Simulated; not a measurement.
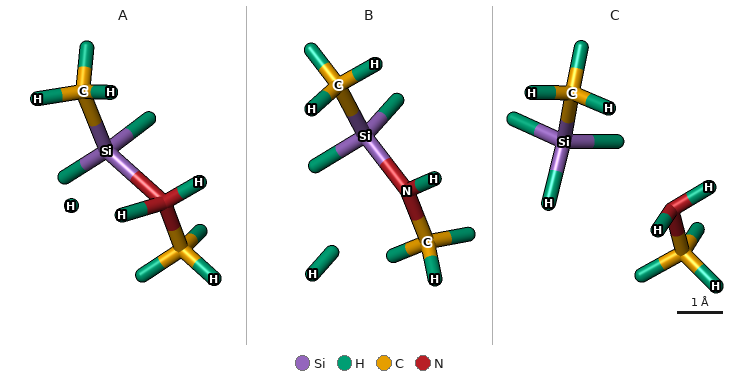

Three geometries of C$_{2}$H$_{11}$NSi: a saddle point and the two minima that it joins, in shuffled order. Style: stick. Shown from a free direction. Sticks join atoms that are closer than about 1.2 times the sum of their covalent radii (a little more with hydrogen).

Stationary points at PBE0-D4/def2-TZVP, single-point energies with CCSD(T)/CBS, wB97M-V, PBE-QIDH (def2-TZVPP where no basis is named). The energies are electronic, without zero-point or thermal terms, and both ends are the minima reached downhill from the saddle, with any fragments still in contact. CCSD(T)/CBS stands for a frozen-core estimate: MP2 correlation extrapolated from def2-TZVPP and def2-QZVPP, CCSD(T) minus MP2 from the smaller set.

Question: Identify the saddle point and describe the reaction.

Answer: Frame A is the saddle point. Counted by bonded pieces, C holds CH₅N + CH₆Si and B holds C₂H₉NSi + H₂. From C over the saddle to B, bonds form: N–Si (3.21 → 1.87 → 1.72 Å), H–H (3.16 → 1.17 → 0.75 Å). Bonds break: H–Si (1.49 → 1.93 → 4.18 Å), H–N (1.01 → 1.19 → 2.62 Å). The saddle has one imaginary mode, 1282i cm⁻¹. With CCSD(T)/CBS the barrier is 42.5 kcal/mol from C and 47.5 kcal/mol from B, and B lies 5.0 kcal/mol below C.

| level | barrier from C (kcal/mol) | barrier from B (kcal/mol) | B less C (kcal/mol) |
| --- | --- | --- | --- |
| CCSD(T)/CBS | 42.5 | 47.5 | −5.0 |
| wB97M-V | 41.5 | 45.9 | −4.4 |
| PBE-QIDH | 40.9 | 45.4 | −4.5 |

Against CCSD(T)/CBS, wB97M-V comes closest on the barrier from C (−1.0 kcal/mol) and PBE-QIDH misses most (−1.6 kcal/mol).

Limits of the set-up: the start holds two separate molecules, 2.7 Å apart at their closest, whose relative position is a soft coordinate.

Cost: 9 of the runs behind this (inputs of 15 atoms) needed 7.5 s to 4.6 min of wall time each (median 10 s), on 8 threads of Intel Xeon at 2.5 GHz. Of these: wB97M-V/def2-TZVPP (3 runs), 9.5 to 10 s each; PBE0-D4/def2-TZVP vibrational analysis (3 runs), 4.1 to 4.6 min each. Launch command: `dft run in.yaml --threads 8 --pin off --events-out ev --progress --plain --max-ram 19148MiB`. The times give a sense of scale, and aren't a controlled comparison. The hosts were shared, and the program was a development build.
